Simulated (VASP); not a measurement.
## Driving VASP from ASE on BW

Do ASE scripts that read BW from different structure formats give one answer, and do several routes find one equilibrium volume? All runs use PBEsol. Left out of this account: 1 further run (fields: a reference on another mesh). The start is a cell from a database of measured crystal structures.

Calculated with VASP 6.6.1; PBEsol; plane waves and PAW (B, W).

## Step 1: Starting point

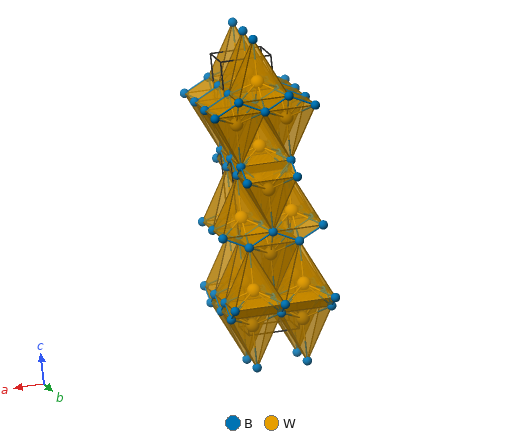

The cell as given, from a free direction (boron blue, tungsten orange). 1×2×1 cells are drawn. This picture shows the conventional cell, with its axes. Some periodic images of atoms are drawn too.

As a file:

```cif
data_structure
_symmetry_space_group_name_H-M 'P 1'
_symmetry_Int_Tables_number 1
_cell_length_a 3.1150
_cell_length_b 3.1150
_cell_length_c 8.7469
_cell_angle_alpha 100.257
_cell_angle_beta 79.743
_cell_angle_gamma 90.000
_cell_volume 82.14
loop_
_atom_site_label
_atom_site_type_symbol
_atom_site_fract_x
_atom_site_fract_y
_atom_site_fract_z
_atom_site_occupancy
B1 B 0.35200 0.64800 0.29600 1
B2 B 0.10200 0.39800 0.79600 1
B3 B 0.39800 0.10200 0.20400 1
B4 B 0.64800 0.35200 0.70400 1
W5 W 0.19700 0.80300 0.60600 1
W6 W 0.94700 0.55300 0.10600 1
W7 W 0.55300 0.94700 0.89400 1
W8 W 0.80300 0.19700 0.39400 1
```

## Step 2: A single point (PBEsol, through ASE)

A single point through ASE, with the structure read from a POSCAR.

run.py reads:

```python
import numpy as np
from ase.calculators.vasp import Vasp
from ase.io import read
from ase.dft.bandgap import bandgap

atoms = read('structure.vasp')

calc = Vasp(
    xc='pbesol',
    pp='PBE',
    prec='Accurate',
    encut=420,
    ediff=1e-06,
    nelm=100,
    ismear=-1,
    sigma=0.05,
    lreal=False,
    algo='Normal',
    nbands=26,
    lasph=True,
    lorbit=11,
    lwave=False,
    lcharg=False,
    kpar=8,
    isif=2,
    pp_version='64',
    setups={'B': '', 'W': ''},
    kpts=(10, 10, 10),
    gamma=True,
    txt='vasp.out',
)
atoms.calc = calc

print("energy (eV):", round(atoms.get_potential_energy(), 6))
print("Fermi level (eV):", round(calc.get_fermi_level(), 4))
print("forces (eV/A):")
print(np.round(atoms.get_forces(), 4))
print("stress (GPa, Voigt, tension positive):", np.round(atoms.get_stress() * 160.21766, 3))
gap, p1, p2 = bandgap(calc, direct=False)
print("gap on the mesh (eV):", round(gap, 4))
```

structure.vasp reads:

```
BW
1.0
    0.0000000000     -3.1150000000      0.0000000000
   -3.1150000000      0.0000000000      0.0000000000
    1.5575000000     -1.5575000000     -8.4650000000
B W
4 4
Direct
    0.3520000000      0.6480000000      0.2960000000
    0.1020000000      0.3980000000      0.7960000000
    0.3980000000      0.1020000000      0.2040000000
    0.6480000000      0.3520000000      0.7040000000
    0.1970000000      0.8030000000      0.6060000000
    0.9470000000      0.5530000000      0.1060000000
    0.5530000000      0.9470000000      0.8940000000
    0.8030000000      0.1970000000      0.3940000000
```

Potentials, in the order of the species: B and W (PBE family, release 64).

The run is started by

```
export ASE_VASP_COMMAND="mpirun -np 8 vasp_std"
python run.py
```

What it wrote:

```text
energy (eV): -86.540801
Fermi level (eV): 9.3137
forces (eV/A):
[[ 0.     -0.     -2.1064]
 [ 0.     -0.     -2.1064]
 [-0.      0.      2.1064]
 [-0.      0.      2.1064]
 [ 0.     -0.      0.6243]
 [ 0.     -0.      0.6243]
 [-0.      0.     -0.6243]
 [-0.      0.     -0.6243]]
stress (GPa, Voigt, tension positive): [-0.929 -0.929 -6.04  -0.    -0.    -0.   ]
gap on the mesh (eV): 0.0
```

Run time: 15 s. Hardware: 8 MPI ranks of Intel Xeon 6975P-C (Granite Rapids), shared host; peak memory 2.1 GiB; 97 s of CPU time.

The logs omit lines about the potential files and the build; timing stands in the text.

The INCAR that ASE wrote:

```
ENCUT = 420.000000
SIGMA = 0.050000
EDIFF = 1.00e-06
ALGO = Normal
GGA = PS
PREC = Accurate
ISIF = 2
ISMEAR = -1
KPAR = 8
LORBIT = 11
NBANDS = 26
NELM = 100
LASPH = .TRUE.
LCHARG = .FALSE.
LWAVE = .FALSE.
LREAL = .FALSE.
```

ASE turned this into the KPOINTS:

```
KPOINTS created by Atomic Simulation Environment
0
Gamma
10 10 10
0 0 0
```

VASP's own log, vasp.out:

```text
[banner, memory and clock lines left out]
running    8 mpi-ranks, on    1 nodes
 distrk:  each k-point on    1 cores,    8 groups
 distr:  one band on    1 cores,    1 groups

 POSCAR found type information on POSCAR B W
 POSCAR found :  2 types and       8 ions
|                                                                             |
|           W    W    AA    RRRRR   N    N  II  N    N   GGGG   !!!           |
|           W    W   A  A   R    R  NN   N  II  NN   N  G    G  !!!           |
|           W    W  A    A  R    R  N N  N  II  N N  N  G       !!!           |
|           W WW W  AAAAAA  RRRRR   N  N N  II  N  N N  G  GGG   !            |
|           WW  WW  A    A  R   R   N   NN  II  N   NN  G    G                |
|           W    W  A    A  R    R  N    N  II  N    N   GGGG   !!!           |
|                                                                             |
|     For optimal performance we recommend to set                             |
|       NCORE = 2 up to number-of-cores-per-socket                            |
|     NCORE specifies how many cores store one orbital (NPAR=cpu/NCORE).      |
|     This setting can greatly improve the performance of VASP for DFT.       |
|     The default, NCORE=1 might be grossly inefficient on modern             |
|     multi-core architectures or massively parallel machines. Do your        |
|     Unfortunately you need to use the default for GW and RPA                |
|     calculations (for HF NCORE is supported but not extensively tested      |
|     yet).                                                                   |
|                                                                             |

|                                                                             |
|               ----> ADVICE to this user running VASP <----                  |
|                                                                             |
|     You enforced a specific xc type in the INCAR file but a different       |
|     [... a line on the potential file left out ...]
|     I HOPE YOU KNOW WHAT YOU ARE DOING!                                     |
|                                                                             |

 LDA part: xc-table for (Slater+PW92), standard interpolation
 POSCAR, INCAR and KPOINTS ok, starting setup
 FFT: planning ... GRIDC
 FFT: planning ... GRID_SOFT
 FFT: planning ... GRID
 WAVECAR not read
 entering main loop
       N       E                     dE             d eps       ncg     rms          rms(c)
DAV:   1     0.913748857273E+02    0.91375E+02   -0.14596E+04  5304   0.107E+03
DAV:   2    -0.829906119020E+02   -0.17437E+03   -0.16644E+03  6292   0.283E+02
DAV:   3    -0.951806539323E+02   -0.12190E+02   -0.11814E+02  7680   0.603E+01
DAV:   4    -0.954717137727E+02   -0.29106E+00   -0.28880E+00  7190   0.932E+00
DAV:   5    -0.954790694262E+02   -0.73557E-02   -0.73443E-02  7590   0.133E+00    0.607E+01
DAV:   6    -0.868908259208E+02    0.85882E+01   -0.38854E+01  7086   0.272E+01    0.247E+01
DAV:   7    -0.866193736892E+02    0.27145E+00   -0.39924E+00  7194   0.107E+01    0.760E+00
DAV:   8    -0.865575348544E+02    0.61839E-01   -0.12731E-01  6586   0.209E+00    0.635E-01
DAV:   9    -0.865534750395E+02    0.40598E-02   -0.13910E-02  7008   0.580E-01    0.141E-01
DAV:  10    -0.865532779610E+02    0.19708E-03   -0.19686E-03  6682   0.229E-01    0.420E-02
DAV:  11    -0.865532617143E+02    0.16247E-04   -0.32338E-04  6528   0.876E-02    0.258E-02
DAV:  12    -0.865532584437E+02    0.32706E-05   -0.98835E-06  7104   0.180E-02    0.492E-03
DAV:  13    -0.865532575930E+02    0.85075E-06   -0.45510E-06  6190   0.988E-03
   1 F= -.86553258E+02 E0= -.86540801E+02  d E =-.249137E-01
```

From OUTCAR (step 2):

```text
ion  position               nearest neighbor table
   1  0.352  0.648  0.296-   3 1.74   3 1.74   6 2.24   6 2.24   8 2.35   8 2.35   8 2.35   8 2.35
                             5 2.62
   2  0.102  0.398  0.796-   4 1.74   4 1.74   5 2.24   5 2.24   7 2.35   7 2.35   7 2.35   7 2.35
                             6 2.62
   3  0.398  0.102  0.204-   1 1.74   1 1.74   8 2.24   8 2.24   6 2.35   6 2.35   6 2.35   6 2.35
                             7 2.62
   4  0.648  0.352  0.704-   2 1.74   2 1.74   7 2.24   7 2.24   5 2.35   5 2.35   5 2.35   5 2.35
                             8 2.62
   5  0.197  0.803  0.606-   2 2.24   2 2.24   4 2.35   4 2.35   4 2.35   4 2.35   1 2.62   8 2.84
                             8 2.84   8 2.84   8 2.84   7 2.89   7 2.89
   6  0.947  0.553  0.106-   1 2.24   1 2.24   3 2.35   3 2.35   3 2.35   3 2.35   2 2.62   7 2.84
                             7 2.84   7 2.84   7 2.84   8 2.89   8 2.89
   7  0.553  0.947  0.894-   4 2.24   4 2.24   2 2.35   2 2.35   2 2.35   2 2.35   3 2.62   6 2.84
                             6 2.84   6 2.84   6 2.84   5 2.89   5 2.89
   8  0.803  0.197  0.394-   3 2.24   3 2.24   1 2.35   1 2.35   1 2.35   1 2.35   4 2.62   5 2.84
                             5 2.84   5 2.84   5 2.84   6 2.89   6 2.89

  LATTYP: Found a body centered tetragonal cell.
 ALAT       =     3.1150000000
 C/A-ratio  =     5.4349919743

 Subroutine GETGRP returns: Found 16 space group operations
 (whereof  8 operations were pure point group operations)

The static configuration has the point symmetry D_2d.
 The point group associated with its full space group is D_4h.

 Found    102 irreducible k-points:

   k-points           NKPTS =    102   k-points in BZ     NKDIM =    102   number of bands    NBANDS=     26

   dimension x,y,z NGX =    24 NGY =   24 NGZ =   60
   dimension x,y,z NGXF=    48 NGYF=   48 NGZF=  120

   ENCUT  =  420.0 eV  30.87 Ry    5.56 a.u.   5.21  5.21 14.62*2*pi/ulx,y,z

   NELECT =      36.0000    total number of electrons

 k-points in reciprocal lattice and weights: KPOINTS created by Atomic Simulation Env
   0.00000000  0.00000000  0.00000000       0.001
   0.10000000  0.00000000  0.00000000       0.008
   0.20000000  0.00000000  0.00000000       0.008
   0.30000000  0.00000000  0.00000000       0.008
   0.40000000  0.00000000  0.00000000       0.008
   0.50000000  0.00000000  0.00000000       0.004
   0.10000000  0.10000000  0.00000000       0.004
   0.20000000  0.10000000  0.00000000       0.016
   0.30000000  0.10000000  0.00000000       0.016
[...]
-0.10000000  0.10000000  0.40000000       0.004
   0.00000000  0.00000000  0.50000000       0.001

 average (electrostatic) potential at core
       1 -24.2954       2 -24.2954       3 -24.2954       4 -24.2954       5 -36.5396
       6 -36.5396       7 -36.5396       8 -36.5396

 E-fermi :   9.3137

 k-point     1 :       0.0000    0.0000    0.0000
  band No.  band energies     occupation
    ...
     13       5.5603      2.00000
     14       5.9708      2.00000
     15       8.2149      2.00000
     16       8.2149      2.00000
     17       8.7321      1.99998
     18       9.4507      0.12122
     19       9.5845      0.00885
     20       9.6567      0.00210
     21       9.6567      0.00210
     22       9.9615      0.00000
    ...

 k-point     2 :       0.1000    0.0000    0.0000
  band No.  band energies     occupation
    ...
     15       7.6393      2.00000
     16       8.1434      2.00000
     17       8.5700      2.00000
     18       8.9609      1.99828
     19       9.3550      0.60850
     20       9.5394      0.02165
     21       9.6178      0.00455
     22      10.1560      0.00000
     23      10.8537      0.00000
     24      11.5442      0.00000
    ...

 k-point     3 :       0.2000    0.0000    0.0000
  band No.  band energies     occupation
    ...
     16       8.0757      2.00000
     17       8.2475      2.00000
     18       8.5058      2.00000
     19       8.7569      1.99997
     20       9.0101      1.99539
     21       9.5894      0.00803
     22      10.3951      0.00000
     23      10.8580      0.00000
     24      10.9377      0.00000
     25      11.9339      0.00000
    ...

  Total        0.4762668      0.4762668      3.0963736      0.0000000      0.0000000      0.0000000
  in kB        9.2900448      9.2900448     60.3977663      0.0000000      0.0000000      0.0000000
  external PRESSURE =      26.3259520 kB  Pullay stress =       0.0000000 kB

  energy-cutoff  :      420.00
  volume of cell :       82.14
      direct lattice vectors                 reciprocal lattice vectors
     0.000000000 -3.115000000  0.000000000     0.000000000 -0.321027287  0.059066745
    -3.115000000  0.000000000  0.000000000    -0.321027287  0.000000000 -0.059066745
     1.557500000 -1.557500000 -8.465000000     0.000000000  0.000000000 -0.118133491

 POSITION                                       TOTAL-FORCE (eV/Angst)
 -----------------------------------------------------------------------------------
     -1.55750     -1.55750     -2.50564         0.000000     -0.000000     -2.106352
     -0.00000     -1.55750     -6.73814         0.000000     -0.000000     -2.106352
      0.00000     -1.55750     -1.72686        -0.000000      0.000000      2.106352
      0.00000     -3.11500     -5.95936        -0.000000      0.000000      2.106352
     -1.55750     -1.55750     -5.12979         0.000000     -0.000000      0.624293
     -1.55750     -3.11500     -0.89729         0.000000     -0.000000      0.624293
     -1.55750     -3.11500     -7.56771        -0.000000      0.000000     -0.624293
     -0.00000     -3.11500     -3.33521        -0.000000      0.000000     -0.624293
 -----------------------------------------------------------------------------------
    total drift:                                0.000000     -0.000000      0.000000

  FREE ENERGIE OF THE ION-ELECTRON SYSTEM (eV)
  ---------------------------------------------------
  free  energy   TOTEN  =       -86.5532575930 eV

  energy  without entropy=      -86.5283439341  energy(sigma->0) =      -86.54080076

 total charge
# of ion       s       p       d       tot
------------------------------------------
    1        0.674   1.315   0.000   1.989
    2        0.674   1.315   0.000   1.989
    3        0.674   1.315   0.000   1.989
    4        0.674   1.315   0.000   1.989
    5        0.587   0.771   4.453   5.811
    6        0.587   0.771   4.453   5.811
    7        0.587   0.771   4.453   5.811
    8        0.587   0.771   4.453   5.811
--------------------------------------------------
tot          5.046   8.345  17.811  31.202

[... 3 further parts left out ...]
```

The PAW data sets were made with PBE, which is usual practice but a small mismatch for other functionals. At this level the cell is under a pressure of 2.6 GPa, so at these settings it is away from equilibrium. The data set W keeps the semicore shell frozen, which is cheaper and a little less accurate.

This step gave:

| Quantity | Value |
| --- | --- |
| SCF cycles | 13 |
| electrons | 36 |
| bands | 26 |
| irreducible k-points | 102 |
| symmetry operations | 16 |
| free energy (TOTEN) | -86.5533 eV |
| energy at zero smearing | -86.5408 eV |
| Fermi energy | 9.314 eV |
| pressure | 2.633 GPa |
| metallic | yes |

Force by atom:

```tsv
atom	x (eV/Å)	y (eV/Å)	z (eV/Å)	size
B1	0.00	0.00	-2.11	2.11
B2	0.00	0.00	-2.11	2.11
B3	0.00	0.00	2.11	2.11
B4	0.00	0.00	2.11	2.11
W5	0.00	0.00	0.62	0.62
W6	0.00	0.00	0.62	0.62
W7	0.00	0.00	-0.62	0.62
W8	0.00	0.00	-0.62	0.62
```

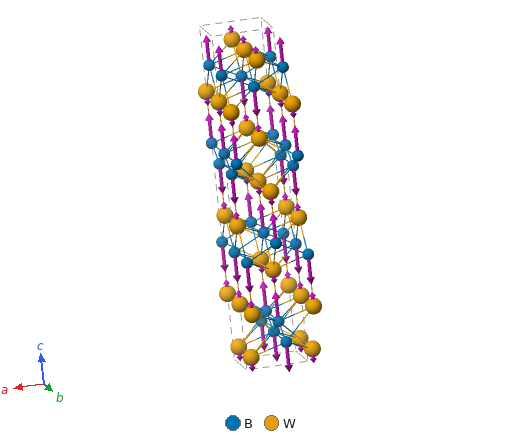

Force as arrows, the longest 2.11 eV/Å. 1×2×1 conventional cells are drawn. Some periodic images of atoms are drawn too.

The pressure is 2.63 GPa and the largest force 2.106 eV/Å, so the cell is not at a minimum at these settings.

(Part 1 of 5 ends here.)

[Lines on the potential files, build, host, timing and source positions are cut from VASP's logs without a mark.]

[Logs are printed without paths, hosts, clocks, repeated set-up lines and the standing remarks that a program may print on its own settings, such as how far it seeks lower states.]

[Hosts, paths, dates, database ids (printed as entryN), source tags and the programs' standing remarks are cut or masked in the printed files.]

[A measured line is paired with the nearest computed mode of its activity, which favours agreement.]

[In band tables of VASP the shares of atoms and orbitals are scaled to a sum of 1 inside the atoms' spheres.]
